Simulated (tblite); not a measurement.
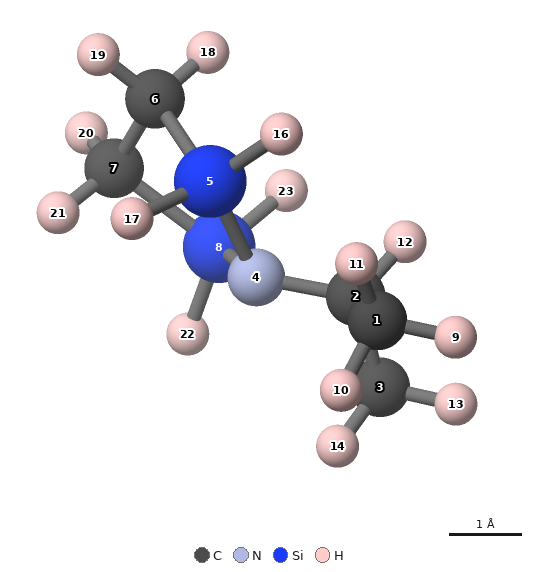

C5H15NSi2, before the relaxation. Style: ball-and-stick. Shown from a free direction.

Level of theory: GFN2-xTB geometry optimisation, gas phase in tblite.

```xyz
23

C    -2.2745   -1.0446    0.2531
C    -1.3093   -0.1596   -0.5343
C    -2.1246    1.0780   -0.8546
N    -0.2028    0.2281    0.2817
Si    0.7633   -1.1196    0.9409
C     2.5095   -0.7630    0.3700
C     2.5623    0.7469    0.4596
Si    1.0251    1.2406   -0.4844
H    -3.1308   -1.2738   -0.4326
H    -2.7197   -0.3888    1.0448
H    -1.8030   -1.9524    0.6504
H    -1.0815   -0.6508   -1.4702
H    -3.0445    0.7074   -1.3782
H    -2.4972    1.4949    0.1062
H    -1.5665    1.8208   -1.4497
H     0.3025   -2.4354    0.5277
H     0.7667   -1.0048    2.4029
H     2.6892   -1.0782   -0.6696
H     3.2571   -1.2305    1.0364
H     3.4845    1.1764    0.0254
H     2.4210    1.0463    1.5339
H     0.6932    2.6330   -0.2013
H     1.2753    0.9563   -1.8751
```

> Where does the relaxation end?

After 199 geometry steps the energy has fallen by 0.941 eV. H15 moves most after the best rigid fit: 1.78 Å. By element the largest moves are H 1.78 Å, C 1.11 Å, Si 0.86 Å, N 0.62 Å. Near-neighbour distances that change, for instance: N4–Si5 1.784 → 1.735 Å, C1–H10 1.120 → 1.087 Å, Si8–H23 1.441 → 1.471 Å, N4–Si8 1.766 → 1.737 Å. Among the angles between lasting bonds that change: Si5–N4–Si8 102.5° → 116.0°, N4–C2–H12 117.0° → 107.3°, C2–N4–Si8 116.5° → 123.5°. Among other motions, torsion angles change about C7–Si8 by about 20°. The run took 3.3 s on 1 thread of Arm Neoverse N1, on a shared host.

History of the run:

```tsv
step	E − E(0), eV
0	0.0000
1	-0.2263
2	-0.3427
3	-0.4182
4	-0.4842
5	-0.5107
6	-0.5324
7	-0.5544
8	-0.5761
9	-0.5960
10	-0.6138
20	-0.7319
30	-0.7860
40	-0.8133
50	-0.8228
60	-0.8275
70	-0.8314
80	-0.8362
90	-0.8374
100	-0.8388
109	-0.8400
119	-0.8416
129	-0.8458
139	-0.8818
149	-0.9143
159	-0.9306
169	-0.9362
179	-0.9395
189	-0.9411
199	-0.9415
```

Final geometry:

```xyz
23

C    -2.2803   -0.1278    0.8838
C    -1.4592   -0.3901   -0.3786
C    -1.9379    0.4935   -1.5253
N    -0.0465   -0.2083   -0.1232
Si    0.9591   -1.5764    0.2335
C     2.6237   -0.6695    0.2857
C     2.3710    0.7761    0.7222
Si    0.7148    1.3484   -0.0079
H    -3.3333   -0.3304    0.7037
H    -2.1666    0.9090    1.1897
H    -1.9305   -0.7691    1.6888
H    -1.6058   -1.4389   -0.6672
H    -2.9693    0.2575   -1.7762
H    -1.8735    1.5406   -1.2424
H    -1.3164    0.3329   -2.4020
H     0.8506   -2.5686   -0.8429
H     0.6035   -2.2105    1.5134
H     3.0628   -0.6717   -0.7128
H     3.3464   -1.1562    0.9404
H     3.1996    1.4230    0.4348
H     2.3148    0.8156    1.8108
H    -0.0002    2.2722    0.8839
H     0.8684    1.9760   -1.3294
```

The end point in the same view:

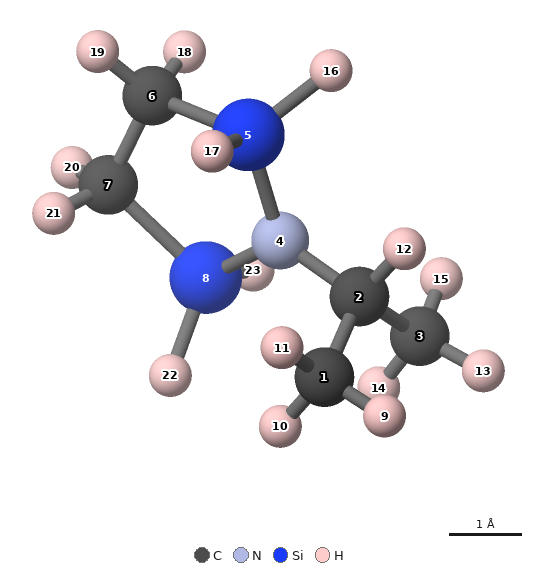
